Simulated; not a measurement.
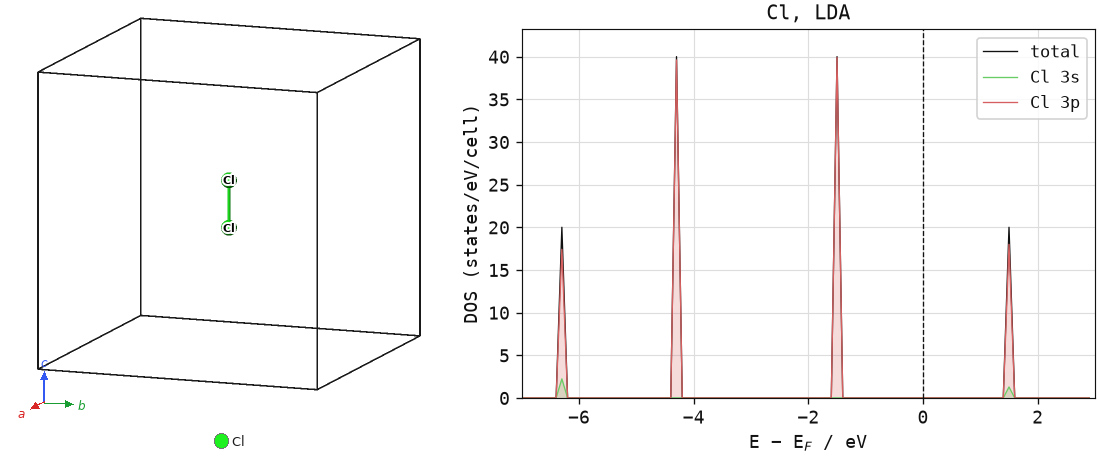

Density of states, beside the structure. Energies are counted from the Fermi level. The partial curves are projected on Löwdin-orthogonalised atomic shells.

System: Cl (molecule), 2 atoms in the cell, molecule type.

```
Cl
1.0
    12.00000    0.00000    0.00000
     0.00000   12.20000    0.00000
     0.00000    0.00000   12.40000
Cl
2
Direct
  0.50000 0.50000 0.42015
  0.50000 0.50000 0.57985
```

Computed with an electronic-structure code: DFT LDA, scalar-relativistic, plane waves, PAW, no spin polarisation, one k point, Γ.

Question: Metal or insulator, going by the density of states?

Answer: There is a gap; over the k points computed it is 2.99 eV.

Question: What is the character of the states on either side of the gap?

Answer: By projected weight, the top eV of the valence band is Cl 3p almost alone; the bottom eV of the conduction band is Cl 3p almost alone.

Cost: the LDA single point behind this (2 atoms in its input) took 12 s (wall time) on 4 threads (processor not recorded). The program was a development build.
